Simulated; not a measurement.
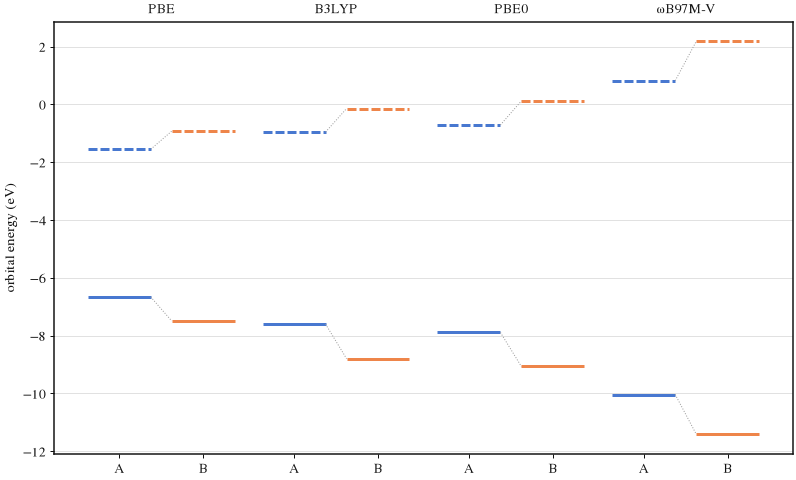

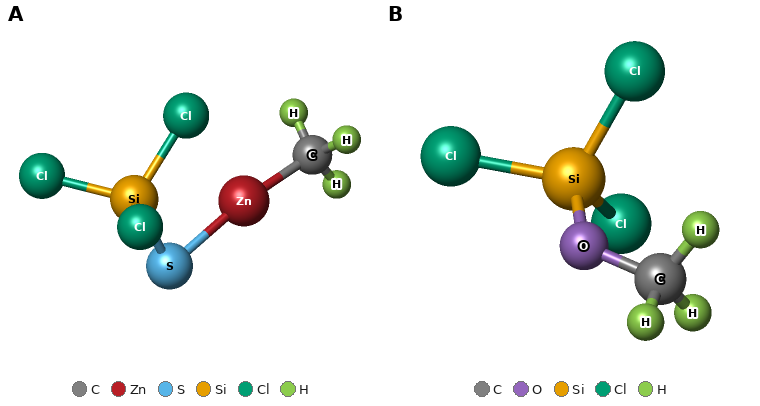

One change: A, CH₃Cl₃SSiZn (SMILES [CH3][Zn][S][Si](Cl)(Cl)Cl), becomes B, CH₃Cl₃OSi (SMILES CO[Si](Cl)(Cl)Cl). CH₃SZn (bound through S) on Si is replaced by CH₃O (bound through O). HOMO (solid) and LUMO (dashed) computed in def2-TZVPP at PBE0-D4/def2-TZVP geometries, both minima by their frequencies, gas phase. Empty levels above zero depend strongly on the basis.

> What does the change do to HOMO and LUMO?

PBE: the HOMO falls by 0.83 eV, the LUMO rises by 0.63 eV, and the separation goes from 5.11 to 6.57 eV. B3LYP: the HOMO falls by 1.19 eV, the LUMO rises by 0.81 eV, and the separation goes from 6.64 to 8.65 eV. PBE0: the HOMO falls by 1.18 eV, the LUMO rises by 0.83 eV, and the separation goes from 7.18 to 9.19 eV. ωB97M-V: the HOMO falls by 1.37 eV, the LUMO rises by 1.36 eV, and the separation goes from 10.86 to 13.58 eV.

> Do the functionals agree on the effect?

They agree on the direction for both levels; the HOMO shift lies between −1.37 and −0.83 eV and the LUMO shift between 0.63 and 1.36 eV, while the separations themselves differ by up to 7.0 eV between functionals.

Note: one conformer of each flexible molecule.
